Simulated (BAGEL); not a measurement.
# SiNH4ClO (SMILES N[SiH](O)Cl) at HF/3-21G (density fitting with qzvpp-jkfit)

Aim: the vertical singlet–triplet gap of SiNH4ClO at HF/3-21G (density fitting with qzvpp-jkfit), from 2 runs. 

The results are computed with BAGEL 1.2.2.

2 further runs of the same task are left out: 2 set aside as unsound or not needed.

**1. The structure to begin with**

SiNH4ClO: 8 atoms, total charge 0, spin state singlet. As SMILES, `N[SiH](O)Cl`. The coordinates come from a PBE0-D4/def2-TZVP relaxation. This is one conformer, not always the lowest.

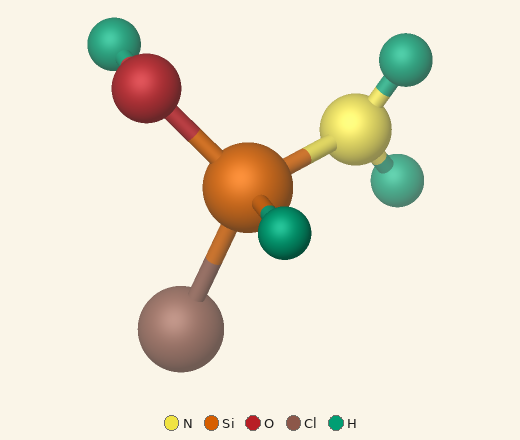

Viewed from a chosen angle; nitrogen yellow, silicon orange, oxygen red, chlorine brown, hydrogen teal.

**2. A single-point energy at HF/3-21G (density fitting with qzvpp-jkfit)**

The input, calc.json:

```json
{ "bagel" : [

{
  "title" : "molecule",
  "basis" : "3-21g",
  "df_basis" : "qzvpp-jkfit",
  "angstrom" : true,
  "geometry" : [
    { "atom" : "N", "xyz" : [   -0.749800,    0.885600,   -0.289000 ] },
    { "atom" : "Si", "xyz" : [    0.524400,   -0.226200,   -0.115300 ] },
    { "atom" : "O", "xyz" : [    0.551300,   -0.861300,    1.386900 ] },
    { "atom" : "Cl", "xyz" : [    0.173100,   -1.641600,   -1.566900 ] },
    { "atom" : "H", "xyz" : [   -1.217200,    0.998000,   -1.172700 ] },
    { "atom" : "H", "xyz" : [   -0.806900,    1.712400,    0.283000 ] },
    { "atom" : "H", "xyz" : [    1.896700,    0.277200,   -0.308600 ] },
    { "atom" : "H", "xyz" : [   -0.279500,   -1.201200,    1.726700 ] }
  ]
},
{
  "title" : "hf"
},
{
  "title" : "print",
  "file" : "orbitals.molden",
  "orbitals" : true
}

]}
```

The run is started by

```
$ BAGEL_NUM_THREADS=1 BAGEL calc.json > calc.out
```

The program printed:

```text
* using 1 threads per process

  ===============================================================
  ===============================================================

  *** Geometry ***

  { "atom" : "N", "xyz" : [     -1.416917,      1.673541,     -0.546131 ] },
  { "atom" : "Si", "xyz" : [      0.990972,     -0.427456,     -0.217885 ] },
  { "atom" : "O", "xyz" : [      1.041806,     -1.627621,      2.620861 ] },
  { "atom" : "Cl", "xyz" : [      0.327112,     -3.102174,     -2.961012 ] },
  { "atom" : "H", "xyz" : [     -2.300175,      1.885947,     -2.216082 ] },
  { "atom" : "H", "xyz" : [     -1.524820,      3.235967,      0.534792 ] },
  { "atom" : "H", "xyz" : [      3.584244,      0.523832,     -0.583169 ] },
  { "atom" : "H", "xyz" : [     -0.528178,     -2.269939,      3.262990 ] },

  Number of auxiliary basis functions:      482

  Since a DF basis is specified, we compute 2- and 3-index integrals:
    o Being stored without compression. Storage requirement is 0.010 GB

  Number of basis functions:       52
  Number of electrons      :       50

    * METHOD: MOLECULE                             0.18

  *** RHF ***

  === Nuclear Repulsion ===
   228.7590917734

      * DIIS with orbital gradients will be used.

  === RHF iteration (3-21g) ===
      0       -875.57189517          0.02768606           0.04
      1       -875.69413575          0.01449971           0.04
      2       -875.73259611          0.00127440           0.04
      3       -875.73311418          0.00041550           0.04
      4       -875.73316830          0.00008456           0.04
      5       -875.73317155          0.00002758           0.04
      6       -875.73317200          0.00000990           0.04
      7       -875.73317207          0.00000178           0.04
      8       -875.73317207          0.00000090           0.04
      9       -875.73317207          0.00000026           0.04
     10       -875.73317207          0.00000009           0.04
     11       -875.73317207          0.00000003           0.04
     12       -875.73317207          0.00000001           0.04
    * SCF iteration converged.

    * Permanent dipole moment:
           (    0.697654,    -1.201390,    -0.419250) a.u.

    * METHOD: HF                                   0.67

    * METHOD: PRINT                                0.01

  ===============================================================
```

Run time: 0.99 s. Hardware: 1 thread of Arm Neoverse V1, shared host.

**3. The triplet**

The input, input.json:

```json
{ "bagel": [

{
  "title": "molecule",
  "basis": "3-21g",
  "df_basis": "qzvpp-jkfit",
  "angstrom": "true",
  "geometry": [
    { "atom": "N", "xyz": [   -0.749800,    0.885600,   -0.289000 ] },
    { "atom": "Si", "xyz": [    0.524400,   -0.226200,   -0.115300 ] },
    { "atom": "O", "xyz": [    0.551300,   -0.861300,    1.386900 ] },
    { "atom": "Cl", "xyz": [    0.173100,   -1.641600,   -1.566900 ] },
    { "atom": "H", "xyz": [   -1.217200,    0.998000,   -1.172700 ] },
    { "atom": "H", "xyz": [   -0.806900,    1.712400,    0.283000 ] },
    { "atom": "H", "xyz": [    1.896700,    0.277200,   -0.308600 ] },
    { "atom": "H", "xyz": [   -0.279500,   -1.201200,    1.726700 ] }
  ]
},
{ "title": "uhf", "nopen": 2 },
{ "title": "print", "file": "orbitals.molden", "orbitals": "true" }

]}
```

The run is started by

```
$ BAGEL_NUM_THREADS=1 BAGEL input.json > input.out
```

The program printed:

```text
* using 1 threads per process

  ===============================================================
  ===============================================================

  *** Geometry ***

  { "atom" : "N", "xyz" : [     -1.416917,      1.673541,     -0.546131 ] },
  { "atom" : "Si", "xyz" : [      0.990972,     -0.427456,     -0.217885 ] },
  { "atom" : "O", "xyz" : [      1.041806,     -1.627621,      2.620861 ] },
  { "atom" : "Cl", "xyz" : [      0.327112,     -3.102174,     -2.961012 ] },
  { "atom" : "H", "xyz" : [     -2.300175,      1.885947,     -2.216082 ] },
  { "atom" : "H", "xyz" : [     -1.524820,      3.235967,      0.534792 ] },
  { "atom" : "H", "xyz" : [      3.584244,      0.523832,     -0.583169 ] },
  { "atom" : "H", "xyz" : [     -0.528178,     -2.269939,      3.262990 ] },

  Number of auxiliary basis functions:      482

  Since a DF basis is specified, we compute 2- and 3-index integrals:
    o Being stored without compression. Storage requirement is 0.010 GB

  Number of basis functions:       52
  Number of electrons      :       50

    * METHOD: MOLECULE                             0.18

  *** Open-shell HF ***

  === Nuclear Repulsion ===
   228.7590917734

      * DIIS with orbital gradients will be used.

  === UHF iteration (3-21g) ===
      0       -875.21709547          0.04952043           0.09
      1       -875.36300432          0.03259027           0.09
      2       -875.41607242          0.02079401           0.08
      3       -875.44301861          0.00338806           0.08
      4       -875.45130300          0.00202023           0.08
      5       -875.45693495          0.00100332           0.08
      6       -875.45860556          0.00065190           0.09
      7       -875.45946728          0.00029382           0.09
      8       -875.45963802          0.00017047           0.09
      9       -875.45969236          0.00007972           0.08
     10       -875.45969992          0.00004161           0.09
     11       -875.45970236          0.00002318           0.09
     12       -875.45970306          0.00001290           0.08
     13       -875.45970351          0.00000728           0.09
     14       -875.45970373          0.00000506           0.08
     15       -875.45970383          0.00000379           0.08
     16       -875.45970392          0.00000245           0.08
     17       -875.45970396          0.00000145           0.08
     18       -875.45970397          0.00000112           0.09
     19       -875.45970398          0.00000077           0.08
     20       -875.45970398          0.00000044           0.09
     21       -875.45970398          0.00000027           0.09
     22       -875.45970398          0.00000017           0.09
     23       -875.45970398          0.00000013           0.09
     24       -875.45970398          0.00000008           0.09
     25       -875.45970398          0.00000006           0.09
     26       -875.45970398          0.00000004           0.09
     27       -875.45970398          0.00000003           0.08
     28       -875.45970398          0.00000002           0.08
     29       -875.45970398          0.00000001           0.09
    * SCF iteration converged.

    * S^2 (UHF) is 2.0051

    * Permanent dipole moment:
           (    0.873331,    -0.747297,    -0.373690) a.u.

    * METHOD: UHF                                  2.67

    * METHOD: PRINT                                0.01

  ===============================================================
```

Wall time 3 s (1 thread of Arm Neoverse V1, shared host).

**4. Results**

Level: HF/3-21G (density fitting with qzvpp-jkfit).

| quantity | value |
| --- | --- |
| singlet: total energy | -875.73317 Eh |
| singlet: dipole moment | 3.69 D |
| singlet: HOMO energy | -11.60 eV |
| singlet: LUMO energy | 5.16 eV |
| singlet: HOMO–LUMO gap | 16.76 eV |
| triplet: total energy | -875.45970 Eh |
| triplet: dipole moment | 3.07 D |
| triplet: ⟨S²⟩ | 2.005 |
| vertical energy of the triplet above the singlet | 7.441 eV |

In words: At this shape the triplet lies 7.44 eV (718 kJ/mol) above the singlet.
